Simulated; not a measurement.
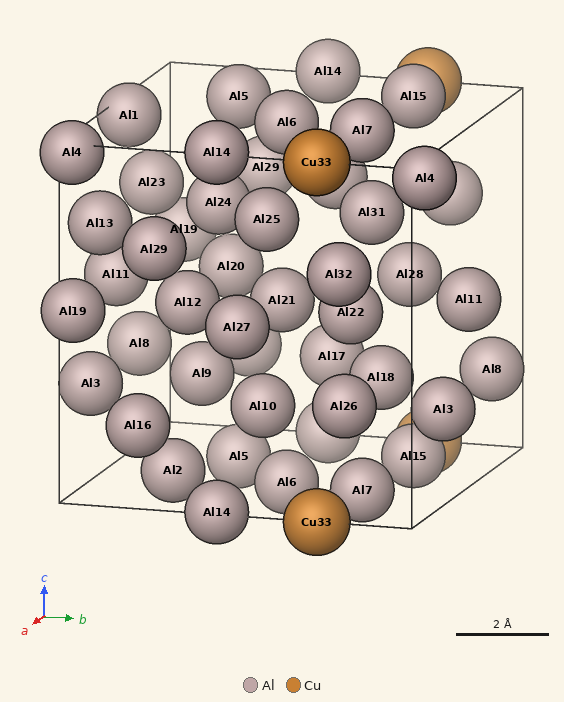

*The starting structure (spheres-only view of the cell of the calculation, seen slightly off an axis; atoms are numbered from 1 in the order of the input). An atom can appear more than once, as a periodic image.*

# Run report: Al₃₂Cu, molecular dynamics (part 1 of 4)

The run: molecular dynamics of Al₃₂Cu (defect cell, 33 atoms in the cell). Method and program: DFT PBE, scalar-relativistic, plane waves, PAW, PAW set soft_1, no spin polarisation.

It belongs to a series of runs on one base structure; here: dynamics from the last frame of the run before. Figures and captions count atoms from 1; the log counts them from 0 in places.

### Log
```
Warning: md: disabling space-group detection — thermal motion breaks the input geometry's symmetry, so no spatial operation reduces the k-mesh or symmetrises the density; time reversal is kept, so that k and −k are solved as one point where they differ and the mesh holds both, and exact exchange and, on two spinor components, a DFT+U term hold to it where the run has them: on two components no moment then forms, and a state that bears one, which a typed moment (crystal.atoms[].spin; refused beside efield: under a hybrid functional) reaches, can lie lower, under hf by electronvolts; crystal.symmetry.detect: false (a key that needs symmetry detection or time reversal refuses this as the deck is read) with time_reversal: false beside it drops time reversal too
band count auto-derived: 93 (N_el = 115.0; filled up to band 58; 91 by the electrons, moments and atoms)
Engine: dft, aarch64-unknown-linux-gnu
Pseudopotentials: kind: paw
Pseudopotential: Al, paw, valence charge 3, recommended cutoff 420 eV (normal), [file]
Pseudopotential: Cu, paw, valence charge 19, recommended cutoff 420 eV (normal), [file]
Functional definition: PBE
  parameter kappa = 0.804
  parameter beta = 0.06672455060314922
  exchange = pbe_x(kappa = kappa, mu = beta*pi^2/3)
  correlation = pbe_c(beta = beta)
Crystal: 33 atoms, lattice volume = 531.441 Å³
Basis set: ecut = 420 eV, 10395 PW (Γ), exchange–correlation on 120×120×120 points (8 copies of the dense FFT grid, shifted against one another)
Bands: 93, of which v1, the nominal top of the filled ones, is band 58 counted from 1 (57 counted from 0)
Symmetry: 1 space group operations
k-points: 8
Non-local potential: Al, projectors of the file, l = 0: 2, l = 1: 2, l = 2: 1
Non-local potential: Cu, projectors of the file, l = 0: 3, l = 1: 2, l = 2: 3, l = 3: 1
PAW form: soft (Blöchl's): semilocal exchange-correlation on the pseudo side does not see the compensation charge
PAW one-centre angular grid: Al, 110 points (default); XC on 64 Gauss nodes
PAW one-centre angular grid: Cu, 590 points (default); XC on 64 Gauss nodes
Initial density: superposition of atomic densities (chi_scale 0.1, normalization cell, long waves kept (reshape's long-wave potential 0.10 eV rms))
Initial wavefunctions: pseudopotential atomic-orbital guess
Functional: x = pbe(κ = 0.804, μ = 0.2195149727645171), c = pbe(β = 0.06672455060314922)
SCF iter   1: F=—  HF=-23844.158212 eV  |F-HF|=—  |Δ(HF+E_count)|=         —  Δρ=3.89e-1  dr2=8.74e2  ethr=3.10e-3  ⟨swp⟩=7.0  Hψ=3540  notcnv=0
preconditioner: auto → Kerker (q_TF=auto, 2.114 Å⁻¹)  [metal: Δε(μ)=0.019 eV  Ē_g=6.899 eV  σ=0.150 eV  W_gap=0.03  n_scr=80 (ndim 8)  ℏωp=16.7 eV  f_vac=0.000  D(μ)=16.30/eV (n_scr^D=122)]
SCF iter   2: F=—  HF=-23822.446602 eV  |F-HF|=—  |Δ(HF+E_count)|=    2.17e1  Δρ=5.94e-2  dr2=3.09e1  ethr=3.10e-3  ⟨swp⟩=4.0  Hψ=2250  notcnv=0
SCF iter   3: F=—  HF=-23821.054244 eV  |F-HF|=—  |Δ(HF+E_count)|=    1.39e0  Δρ=4.37e-2  dr2=1.45e1  ethr=3.10e-3  ⟨swp⟩=2.6  Hψ=1057  notcnv=0  defer=5
SCF iter   4: F=—  HF=-23820.220139 eV  |F-HF|=—  |Δ(HF+E_count)|=   8.34e-1  Δρ=2.33e-2  dr2=3.80e0  ethr=3.10e-3  ⟨swp⟩=2.6  Hψ=1065  notcnv=0  defer=5
SCF iter   5: F=—  HF=-23820.038891 eV  |F-HF|=—  |Δ(HF+E_count)|=   1.81e-1  Δρ=1.63e-2  dr2=1.78e0  ethr=3.10e-3  ⟨swp⟩=1.4  Hψ=861  notcnv=0  defer=5
SCF iter   6: F=—  HF=-23819.906139 eV  |F-HF|=—  |Δ(HF+E_count)|=   1.33e-1  Δρ=9.71e-3  dr2=5.93e-1  ethr=1.55e-3  ⟨swp⟩=1.0  Hψ=739  notcnv=0  defer=5
SCF iter   7: F=—  HF=-23819.857620 eV  |F-HF|=—  |Δ(HF+E_count)|=   4.85e-2  Δρ=4.92e-3  dr2=1.46e-1  ethr=5.16e-4  ⟨swp⟩=1.4  Hψ=859  notcnv=0  defer=5
SCF iter   8: F=—  HF=-23819.841988 eV  |F-HF|=—  |Δ(HF+E_count)|=   1.56e-2  Δρ=9.97e-4  dr2=7.18e-3  ethr=1.27e-4  ⟨swp⟩=2.0  Hψ=796  notcnv=0  defer=5
SCF iter   9: F=—  HF=-23819.841780 eV  |F-HF|=—  |Δ(HF+E_count)|=   2.07e-4  Δρ=1.70e-4  dr2=3.27e-4  ethr=6.24e-6  ⟨swp⟩=2.1  Hψ=1104  notcnv=0  defer=5
SCF iter  10: F=—  HF=-23819.841744 eV  |F-HF|=—  |Δ(HF+E_count)|=   3.58e-5  Δρ=1.27e-4  dr2=6.99e-5  ethr=2.84e-7  ⟨swp⟩=1.8  Hψ=1081  notcnv=0  defer=5
SCF iter  11: F=—  HF=-23819.841703 eV  |F-HF|=—  |Δ(HF+E_count)|=   4.15e-5  Δρ=9.47e-6  dr2=2.94e-7  ethr=6.08e-8  ⟨swp⟩=2.0  Hψ=983  notcnv=0  defer=5
SCF iter  12: F=—  HF=-23819.841658 eV  |F-HF|=—  |Δ(HF+E_count)|=   4.50e-5  Δρ=5.49e-6  dr2=1.00e-7  ethr=2.55e-10  ⟨swp⟩=2.0  Hψ=1211  notcnv=0  defer=5
SCF iter  13: F=-23819.841658 eV  HF=-23819.841658 eV  |F-HF|=5.78e-10  |Δ(HF+E_count)|=   9.80e-9  Δρ=4.05e-7  dr2=9.62e-10  ethr=2.87e-11  ⟨swp⟩=2.2  Hψ=2004  notcnv=0
SCF 1 converged in 13 iterations: F = -23819.841658 eV  dr2 = 9.62e-10
  greatest PAW one-centre occupation: 0.999 electrons in one spin orbital (limit 2), on the Cu atom at site 32 (counted from 0), in its partial waves of l = 0
md step     0: t =     0.00 fs  T =  2036.4 K  F+E_penalty+E_count = -23819.84165796 eV  E_kin = 8.686272 eV  (13 SCF iters)
Initial density: handed on by an earlier stage of this run
Initial wavefunctions: those handed on with the density
iter 1 solved again at ethr=7.32e-5 eV; its pass at ethr=3.10e-3 eV (dr2=8.41e-2 eV) is discarded
SCF iter   1: F=—  HF=-23820.008504 eV  |F-HF|=—  |Δ(HF+E_count)|=         —  Δρ=2.33e-3  dr2=8.56e-2  ethr=7.32e-5  ⟨swp⟩=1.0  Hψ=3836  notcnv=0
preconditioner: auto → Kerker (q_TF=auto, 2.114 Å⁻¹)  [metal: Δε(μ)=0.061 eV  Ē_g=7.008 eV  σ=0.150 eV  W_gap=0.10  n_scr=80 (ndim 8)  ℏωp=16.7 eV  f_vac=0.000  D(μ)=11.53/eV (n_scr^D=80)]
SCF iter   2: F=—  HF=-23819.995194 eV  |F-HF|=—  |Δ(HF+E_count)|=   1.33e-2  Δρ=1.29e-3  dr2=2.82e-2  ethr=7.32e-5  ⟨swp⟩=1.0  Hψ=744  notcnv=0
SCF iter   3: F=—  HF=-23819.989532 eV  |F-HF|=—  |Δ(HF+E_count)|=   5.66e-3  Δρ=3.98e-4  dr2=4.95e-4  ethr=2.45e-5  ⟨swp⟩=2.6  Hψ=1117  notcnv=0
SCF iter   4: F=—  HF=-23819.989466 eV  |F-HF|=—  |Δ(HF+E_count)|=   6.61e-5  Δρ=1.85e-4  dr2=1.27e-4  ethr=4.31e-7  ⟨swp⟩=2.0  Hψ=1179  notcnv=0
SCF iter   5: F=—  HF=-23819.989446 eV  |F-HF|=—  |Δ(HF+E_count)|=   1.96e-5  Δρ=7.59e-5  dr2=2.18e-5  ethr=1.10e-7  ⟨swp⟩=2.0  Hψ=796  notcnv=0
SCF iter   6: F=—  HF=-23819.989331 eV  |F-HF|=—  |Δ(HF+E_count)|=   1.16e-4  Δρ=1.70e-5  dr2=1.09e-6  ethr=1.89e-8  ⟨swp⟩=2.2  Hψ=971  notcnv=0
SCF iter   7: F=-23819.989331 eV  HF=-23819.989331 eV  |F-HF|=1.12e-8  |Δ(HF+E_count)|=   2.17e-7  Δρ=1.88e-6  dr2=1.65e-8  ethr=2.87e-11  ⟨swp⟩=3.0  Hψ=2510  notcnv=0
SCF 2 converged in 7 iterations: F = -23819.989331 eV  dr2 = 1.65e-8
md step     1: t =     2.00 fs  T =  2217.4 K  F+E_penalty+E_count = -23819.98933069 eV  E_kin = 9.458372 eV  (7 SCF iters)
[... from here on the SCF iterations and repeated set-up lines of each step are left out, up to the last step ...]
md step     2: t =     4.00 fs  T =  2146.8 K  F+E_penalty+E_count = -23820.02852347 eV  E_kin = 9.157280 eV  (7 SCF iters)
md step     3: t =     6.00 fs  T =  1964.0 K  F+E_penalty+E_count = -23819.97579724 eV  E_kin = 8.377434 eV  (7 SCF iters)
md step     4: t =     8.00 fs  T =  2045.2 K  F+E_penalty+E_count = -23819.85436349 eV  E_kin = 8.723971 eV  (7 SCF iters)
md step     5: t =    10.00 fs  T =  2009.1 K  F+E_penalty+E_count = -23819.68068867 eV  E_kin = 8.570075 eV  (5 SCF iters)
md step     6: t =    12.00 fs  T =  1995.9 K  F+E_penalty+E_count = -23819.46939998 eV  E_kin = 8.513793 eV  (5 SCF iters)
md step     7: t =    14.00 fs  T =  1915.7 K  F+E_penalty+E_count = -23819.23765827 eV  E_kin = 8.171424 eV  (5 SCF iters)
md step     8: t =    16.00 fs  T =  1731.2 K  F+E_penalty+E_count = -23819.04115427 eV  E_kin = 7.384743 eV  (6 SCF iters)
md step     9: t =    18.00 fs  T =  1622.3 K  F+E_penalty+E_count = -23818.89759888 eV  E_kin = 6.919995 eV  (6 SCF iters)
md step    10: t =    20.00 fs  T =  1590.8 K  F+E_penalty+E_count = -23818.82027911 eV  E_kin = 6.785894 eV  (7 SCF iters)
md step    11: t =    22.00 fs  T =  1599.5 K  F+E_penalty+E_count = -23818.79515091 eV  E_kin = 6.822760 eV  (6 SCF iters)
md step    12: t =    24.00 fs  T =  1619.8 K  F+E_penalty+E_count = -23818.77580962 eV  E_kin = 6.909264 eV  (6 SCF iters)
md step    13: t =    26.00 fs  T =  1583.0 K  F+E_penalty+E_count = -23818.76497294 eV  E_kin = 6.752209 eV  (6 SCF iters)
md step    14: t =    28.00 fs  T =  1662.1 K  F+E_penalty+E_count = -23818.77547306 eV  E_kin = 7.089916 eV  (5 SCF iters)
md step    15: t =    30.00 fs  T =  1674.7 K  F+E_penalty+E_count = -23818.78755838 eV  E_kin = 7.143436 eV  (6 SCF iters)
md step    16: t =    32.00 fs  T =  1692.4 K  F+E_penalty+E_count = -23818.77611848 eV  E_kin = 7.219092 eV  (6 SCF iters)
md step    17: t =    34.00 fs  T =  1659.1 K  F+E_penalty+E_count = -23818.72860826 eV  E_kin = 7.077002 eV  (6 SCF iters)
md step    18: t =    36.00 fs  T =  1557.6 K  F+E_penalty+E_count = -23818.64346442 eV  E_kin = 6.644120 eV  (6 SCF iters)
md step    19: t =    38.00 fs  T =  1652.4 K  F+E_penalty+E_count = -23818.51691148 eV  E_kin = 7.048413 eV  (6 SCF iters)
md step    20: t =    40.00 fs  T =  1629.1 K  F+E_penalty+E_count = -23818.35883372 eV  E_kin = 6.948888 eV  (7 SCF iters)
md step    21: t =    42.00 fs  T =  1634.4 K  F+E_penalty+E_count = -23818.21532616 eV  E_kin = 6.971732 eV  (5 SCF iters)
md step    22: t =    44.00 fs  T =  1617.0 K  F+E_penalty+E_count = -23818.06945239 eV  E_kin = 6.897413 eV  (5 SCF iters)
md step    23: t =    46.00 fs  T =  1621.7 K  F+E_penalty+E_count = -23817.93693623 eV  E_kin = 6.917295 eV  (6 SCF iters)
md step    24: t =    48.00 fs  T =  1665.3 K  F+E_penalty+E_count = -23817.88299421 eV  E_kin = 7.103539 eV  (7 SCF iters)
md step    25: t =    50.00 fs  T =  1659.5 K  F+E_penalty+E_count = -23817.88536611 eV  E_kin = 7.078656 eV  (6 SCF iters)
md step    26: t =    52.00 fs  T =  1725.2 K  F+E_penalty+E_count = -23817.96011582 eV  E_kin = 7.358961 eV  (6 SCF iters)
md step    27: t =    54.00 fs  T =  1966.0 K  F+E_penalty+E_count = -23818.10347904 eV  E_kin = 8.386142 eV  (6 SCF iters)
md step    28: t =    56.00 fs  T =  1928.2 K  F+E_penalty+E_count = -23818.23882650 eV  E_kin = 8.224914 eV  (6 SCF iters)
md step    29: t =    58.00 fs  T =  1994.2 K  F+E_penalty+E_count = -23818.35913406 eV  E_kin = 8.506234 eV  (6 SCF iters)
md step    30: t =    60.00 fs  T =  1989.9 K  F+E_penalty+E_count = -23818.44520174 eV  E_kin = 8.488083 eV  (7 SCF iters)
md step    31: t =    62.00 fs  T =  1966.4 K  F+E_penalty+E_count = -23818.46430939 eV  E_kin = 8.387787 eV  (5 SCF iters)
md step    32: t =    64.00 fs  T =  1997.9 K  F+E_penalty+E_count = -23818.41629356 eV  E_kin = 8.522151 eV  (5 SCF iters)
md step    33: t =    66.00 fs  T =  1853.0 K  F+E_penalty+E_count = -23818.31081095 eV  E_kin = 7.904330 eV  (6 SCF iters)
md step    34: t =    68.00 fs  T =  1880.1 K  F+E_penalty+E_count = -23818.15778957 eV  E_kin = 8.019778 eV  (6 SCF iters)
md step    35: t =    70.00 fs  T =  1927.4 K  F+E_penalty+E_count = -23817.95675918 eV  E_kin = 8.221435 eV  (6 SCF iters)
md step    36: t =    72.00 fs  T =  1892.4 K  F+E_penalty+E_count = -23817.70998755 eV  E_kin = 8.072018 eV  (6 SCF iters)
md step    37: t =    74.00 fs  T =  1780.2 K  F+E_penalty+E_count = -23817.40978853 eV  E_kin = 7.593637 eV  (5 SCF iters)
md step    38: t =    76.00 fs  T =  1699.6 K  F+E_penalty+E_count = -23817.12811957 eV  E_kin = 7.249720 eV  (6 SCF iters)
md step    39: t =    78.00 fs  T =  1671.2 K  F+E_penalty+E_count = -23816.94522741 eV  E_kin = 7.128469 eV  (5 SCF iters)
md step    40: t =    80.00 fs  T =  1835.6 K  F+E_penalty+E_count = -23816.84743397 eV  E_kin = 7.829836 eV  (8 SCF iters)
md step    41: t =    82.00 fs  T =  1846.3 K  F+E_penalty+E_count = -23816.81063002 eV  E_kin = 7.875605 eV  (6 SCF iters)
md step    42: t =    84.00 fs  T =  1735.2 K  F+E_penalty+E_count = -23816.84254857 eV  E_kin = 7.401592 eV  (6 SCF iters)
md step    43: t =    86.00 fs  T =  1860.5 K  F+E_penalty+E_count = -23816.95556597 eV  E_kin = 7.936243 eV  (6 SCF iters)
md step    44: t =    88.00 fs  T =  1771.0 K  F+E_penalty+E_count = -23817.11710985 eV  E_kin = 7.554311 eV  (6 SCF iters)
md step    45: t =    90.00 fs  T =  1919.5 K  F+E_penalty+E_count = -23817.30383305 eV  E_kin = 8.187693 eV  (6 SCF iters)
md step    46: t =    92.00 fs  T =  2124.7 K  F+E_penalty+E_count = -23817.48548176 eV  E_kin = 9.062888 eV  (6 SCF iters)
md step    47: t =    94.00 fs  T =  2017.3 K  F+E_penalty+E_count = -23817.62612997 eV  E_kin = 8.604913 eV  (5 SCF iters)
md step    48: t =    96.00 fs  T =  2160.1 K  F+E_penalty+E_count = -23817.73360381 eV  E_kin = 9.214254 eV  (5 SCF iters)
md step    49: t =    98.00 fs  T =  2128.4 K  F+E_penalty+E_count = -23817.79861146 eV  E_kin = 9.079066 eV  (6 SCF iters)
md step    50: t =   100.00 fs  T =  2187.8 K  F+E_penalty+E_count = -23817.81126007 eV  E_kin = 9.332049 eV  (7 SCF iters)
md step    51: t =   102.00 fs  T =  2107.8 K  F+E_penalty+E_count = -23817.75399311 eV  E_kin = 8.991075 eV  (5 SCF iters)
md step    52: t =   104.00 fs  T =  2057.4 K  F+E_penalty+E_count = -23817.60417390 eV  E_kin = 8.775972 eV  (5 SCF iters)
md step    53: t =   106.00 fs  T =  1923.7 K  F+E_penalty+E_count = -23817.40773163 eV  E_kin = 8.205679 eV  (6 SCF iters)
md step    54: t =   108.00 fs  T =  1831.1 K  F+E_penalty+E_count = -23817.21260465 eV  E_kin = 7.810692 eV  (6 SCF iters)
md step    55: t =   110.00 fs  T =  1693.1 K  F+E_penalty+E_count = -23817.05413776 eV  E_kin = 7.222145 eV  (6 SCF iters)
md step    56: t =   112.00 fs  T =  1745.5 K  F+E_penalty+E_count = -23816.94179695 eV  E_kin = 7.445630 eV  (6 SCF iters)
md step    57: t =   114.00 fs  T =  1804.1 K  F+E_penalty+E_count = -23816.89020312 eV  E_kin = 7.695516 eV  (6 SCF iters)
md step    58: t =   116.00 fs  T =  1798.0 K  F+E_penalty+E_count = -23816.91454320 eV  E_kin = 7.669353 eV  (6 SCF iters)
md step    59: t =   118.00 fs  T =  1669.7 K  F+E_penalty+E_count = -23816.95836463 eV  E_kin = 7.122304 eV  (6 SCF iters)
md step    60: t =   120.00 fs  T =  1617.0 K  F+E_penalty+E_count = -23817.01399200 eV  E_kin = 6.897292 eV  (7 SCF iters)
md step    61: t =   122.00 fs  T =  1729.7 K  F+E_penalty+E_count = -23817.10355683 eV  E_kin = 7.378113 eV  (5 SCF iters)
md step    62: t =   124.00 fs  T =  1773.6 K  F+E_penalty+E_count = -23817.25044809 eV  E_kin = 7.565633 eV  (5 SCF iters)
md step    63: t =   126.00 fs  T =  1836.5 K  F+E_penalty+E_count = -23817.44323408 eV  E_kin = 7.833724 eV  (5 SCF iters)
md step    64: t =   128.00 fs  T =  1912.9 K  F+E_penalty+E_count = -23817.66805307 eV  E_kin = 8.159475 eV  (6 SCF iters)
md step    65: t =   130.00 fs  T =  2000.8 K  F+E_penalty+E_count = -23817.92890971 eV  E_kin = 8.534565 eV  (6 SCF iters)
md step    66: t =   132.00 fs  T =  2045.4 K  F+E_penalty+E_count = -23818.18216164 eV  E_kin = 8.724935 eV  (6 SCF iters)
md step    67: t =   134.00 fs  T =  2218.8 K  F+E_penalty+E_count = -23818.40094305 eV  E_kin = 9.464675 eV  (6 SCF iters)
md step    68: t =   136.00 fs  T =  2181.6 K  F+E_penalty+E_count = -23818.54622832 eV  E_kin = 9.305748 eV  (6 SCF iters)
md step    69: t =   138.00 fs  T =  2128.0 K  F+E_penalty+E_count = -23818.57462354 eV  E_kin = 9.077252 eV  (6 SCF iters)
md step    70: t =   140.00 fs  T =  2160.1 K  F+E_penalty+E_count = -23818.53648484 eV  E_kin = 9.214060 eV  (7 SCF iters)
md step    71: t =   142.00 fs  T =  2209.4 K  F+E_penalty+E_count = -23818.45559318 eV  E_kin = 9.424500 eV  (5 SCF iters)
md step    72: t =   144.00 fs  T =  2103.6 K  F+E_penalty+E_count = -23818.33393800 eV  E_kin = 8.972998 eV  (5 SCF iters)
md step    73: t =   146.00 fs  T =  2226.6 K  F+E_penalty+E_count = -23818.18291966 eV  E_kin = 9.497692 eV  (6 SCF iters)
md step    74: t =   148.00 fs  T =  2333.9 K  F+E_penalty+E_count = -23818.00486772 eV  E_kin = 9.955374 eV  (6 SCF iters)
md step    75: t =   150.00 fs  T =  2197.0 K  F+E_penalty+E_count = -23817.83243823 eV  E_kin = 9.371569 eV  (6 SCF iters)
md step    76: t =   152.00 fs  T =  2222.1 K  F+E_penalty+E_count = -23817.66020095 eV  E_kin = 9.478451 eV  (6 SCF iters)
md step    77: t =   154.00 fs  T =  2287.3 K  F+E_penalty+E_count = -23817.50004778 eV  E_kin = 9.756764 eV  (6 SCF iters)
md step    78: t =   156.00 fs  T =  2253.7 K  F+E_penalty+E_count = -23817.34037538 eV  E_kin = 9.613279 eV  (6 SCF iters)
md step    79: t =   158.00 fs  T =  2170.2 K  F+E_penalty+E_count = -23817.17762945 eV  E_kin = 9.257259 eV  (6 SCF iters)
md step    80: t =   160.00 fs  T =  2024.7 K  F+E_penalty+E_count = -23817.04953879 eV  E_kin = 8.636417 eV  (7 SCF iters)
md step    81: t =   162.00 fs  T =  1945.1 K  F+E_penalty+E_count = -23816.92102574 eV  E_kin = 8.297050 eV  (5 SCF iters)
md step    82: t =   164.00 fs  T =  1949.0 K  F+E_penalty+E_count = -23816.73176392 eV  E_kin = 8.313737 eV  (5 SCF iters)
md step    83: t =   166.00 fs  T =  1920.0 K  F+E_penalty+E_count = -23816.46194381 eV  E_kin = 8.189749 eV  (6 SCF iters)
md step    84: t =   168.00 fs  T =  1737.8 K  F+E_penalty+E_count = -23816.15893352 eV  E_kin = 7.412708 eV  (5 SCF iters)
md step    85: t =   170.00 fs  T =  1611.7 K  F+E_penalty+E_count = -23815.85963101 eV  E_kin = 6.874733 eV  (6 SCF iters)
md step    86: t =   172.00 fs  T =  1609.4 K  F+E_penalty+E_count = -23815.55218733 eV  E_kin = 6.865170 eV  (6 SCF iters)
md step    87: t =   174.00 fs  T =  1505.7 K  F+E_penalty+E_count = -23815.29760685 eV  E_kin = 6.422881 eV  (6 SCF iters)
md step    88: t =   176.00 fs  T =  1664.7 K  F+E_penalty+E_count = -23815.15252832 eV  E_kin = 7.100785 eV  (6 SCF iters)
md step    89: t =   178.00 fs  T =  1585.4 K  F+E_penalty+E_count = -23815.09887136 eV  E_kin = 6.762575 eV  (6 SCF iters)
md step    90: t =   180.00 fs  T =  1565.1 K  F+E_penalty+E_count = -23815.16674134 eV  E_kin = 6.675893 eV  (8 SCF iters)
md step    91: t =   182.00 fs  T =  1585.3 K  F+E_penalty+E_count = -23815.35101875 eV  E_kin = 6.762066 eV  (5 SCF iters)
md step    92: t =   184.00 fs  T =  1772.3 K  F+E_penalty+E_count = -23815.59682809 eV  E_kin = 7.559714 eV  (6 SCF iters)
md step    93: t =   186.00 fs  T =  1907.0 K  F+E_penalty+E_count = -23815.84665681 eV  E_kin = 8.134516 eV  (5 SCF iters)
md step    94: t =   188.00 fs  T =  1938.9 K  F+E_penalty+E_count = -23816.04660323 eV  E_kin = 8.270397 eV  (6 SCF iters)
md step    95: t =   190.00 fs  T =  1923.1 K  F+E_penalty+E_count = -23816.18849858 eV  E_kin = 8.203150 eV  (6 SCF iters)
md step    96: t =   192.00 fs  T =  1962.4 K  F+E_penalty+E_count = -23816.24038422 eV  E_kin = 8.370935 eV  (5 SCF iters)
md step    97: t =   194.00 fs  T =  1867.5 K  F+E_penalty+E_count = -23816.19462581 eV  E_kin = 7.966033 eV  (5 SCF iters)
md step    98: t =   196.00 fs  T =  1944.3 K  F+E_penalty+E_count = -23816.10809424 eV  E_kin = 8.293575 eV  (7 SCF iters)
md step    99: t =   198.00 fs  T =  1853.7 K  F+E_penalty+E_count = -23816.03654980 eV  E_kin = 7.907258 eV  (6 SCF iters)
md step   100: t =   200.00 fs  T =  1849.1 K  F+E_penalty+E_count = -23815.98434991 eV  E_kin = 7.887627 eV  (7 SCF iters)
md step   101: t =   202.00 fs  T =  2017.0 K  F+E_penalty+E_count = -23815.95034718 eV  E_kin = 8.603868 eV  (5 SCF iters)
md step   102: t =   204.00 fs  T =  1895.9 K  F+E_penalty+E_count = -23815.92684790 eV  E_kin = 8.087106 eV  (5 SCF iters)
md step   103: t =   206.00 fs  T =  1873.3 K  F+E_penalty+E_count = -23815.87974541 eV  E_kin = 7.990722 eV  (6 SCF iters)
md step   104: t =   208.00 fs  T =  1706.9 K  F+E_penalty+E_count = -23815.85291963 eV  E_kin = 7.280732 eV  (6 SCF iters)
md step   105: t =   210.00 fs  T =  1819.1 K  F+E_penalty+E_count = -23815.88866987 eV  E_kin = 7.759706 eV  (6 SCF iters)
md step   106: t =   212.00 fs  T =  1878.6 K  F+E_penalty+E_count = -23815.96776908 eV  E_kin = 8.013237 eV  (6 SCF iters)
md step   107: t =   214.00 fs  T =  1754.7 K  F+E_penalty+E_count = -23816.11191160 eV  E_kin = 7.485020 eV  (6 SCF iters)
md step   108: t =   216.00 fs  T =  1750.9 K  F+E_penalty+E_count = -23816.34022482 eV  E_kin = 7.468666 eV  (6 SCF iters)
md step   109: t =   218.00 fs  T =  1845.0 K  F+E_penalty+E_count = -23816.60956346 eV  E_kin = 7.869898 eV  (6 SCF iters)
```

Time and hardware: a run of the PBE dynamics calculation behind this (33 atoms in its input) took 34 min (wall time) on 2 threads of Arm Neoverse V1, with a peak memory of 1.3 GiB. Launch command: `dft run input.yaml --threads 2 --pin off --max-ram 5120MiB --backend cpu --events-out ev --progress --plain --runs-dir out`. The host was shared, so the time is rough. The program was a development build.
